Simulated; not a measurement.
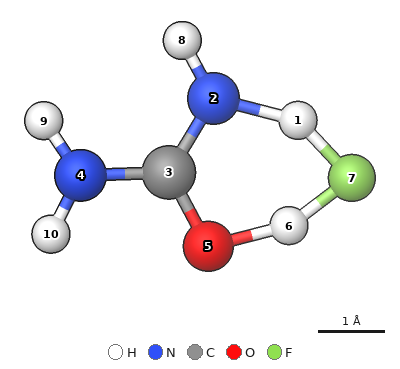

This is the input geometry for a saddle-point search of CH$_{5}$FN$_{2}$O (coarse preliminary run). The picture is a ball-and-stick view, seen face on.

The reaction that was planned forms O5–H6, H1–F7 and breaks H1–N2, H6–F7 (atoms numbered from 1 in input order).

All numbers below come from an electronic-structure code, RKS PBE0-D4/def2-SVP.

Input file:
```yaml
crystal:
  periodic: [false, false, false]
  atoms:
    - {symbol: H, position_ang: [0.965751, -1.390424, 0.557290]}
    - {symbol: N, position_ang: [1.011928, -0.181426, -0.010048]}
    - {symbol: C, position_ang: [-0.230045, 0.252662, -0.073457]}
    - {symbol: N, position_ang: [-0.560046, 1.474223, -0.561782]}
    - {symbol: O, position_ang: [-1.196204, -0.474193, 0.349421]}
    - {symbol: H, position_ang: [-0.623757, -1.525480, 0.780736]}
    - {symbol: F, position_ang: [0.290752, -2.268068, 1.032288]}
    - {symbol: H, position_ang: [1.772456, 0.407358, -0.319232]}
    - {symbol: H, position_ang: [0.111125, 2.030444, -1.068740]}
    - {symbol: H, position_ang: [-1.542061, 1.674904, -0.686576]}
basis:
  gaussian: {orbitals: def2-SVP}
hamiltonian: {xc: pbe0, dispersion: d4}
saddle:
  f_tol: 0.04
  max_steps: 70
  order_check: false
  mode_guess:
    - [-0.5948, -1.6332, 0.8188]
    - [0.0346, 0.9047, -0.4246]
    - [0.0000, 0.0000, 0.0000]
    - [0.0000, 0.0000, 0.0000]
    - [0.4499, -0.8262, 0.3390]
    - [-1.2091, 1.4427, -0.5478]
    - [1.3195, 0.1120, -0.1854]
    - [0.0000, 0.0000, 0.0000]
    - [0.0000, 0.0000, 0.0000]
    - [0.0000, 0.0000, 0.0000]
```

**Predict the outcome.**

The search converged after 17 steps with a largest force component of 0.0041 eV/Å and a curvature of −3.40 eV/Å² along the mode that it followed. The largest move after the best rigid fit is that of H6, 0.18 Å. By element the largest moves are H 0.18 Å, N 0.09 Å, F 0.08 Å, C 0.04 Å, O 0.04 Å. Near-neighbour distances that change, for instance: O5–H6 1.272 → 1.048 Å, H6–F7 1.205 → 1.399 Å, H1–N2 1.336 → 1.251 Å, H1–F7 1.205 → 1.161 Å. Among the angles between lasting bonds that change: N2–C3–N4 122.9° → 125.3°.

Final geometry:

```xyz
10

H     0.9507   -1.3434    0.5535
N     1.0233   -0.2181    0.0109
C    -0.2028    0.2207   -0.0849
N    -0.5666    1.4057   -0.6139
O    -1.1805   -0.5138    0.3549
H    -0.7203   -1.3801    0.7250
F     0.3567   -2.2212    1.0262
H     1.7773    0.3611   -0.3332
H     0.1100    2.0481   -0.9939
H    -1.5478    1.6410   -0.6447
```

After the run, drawn alike:

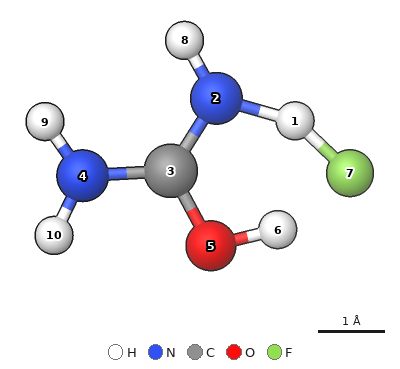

The run behind this (10 atoms in its input) took 78 s of wall time on 4 threads (processor not recorded). The program was a development build.
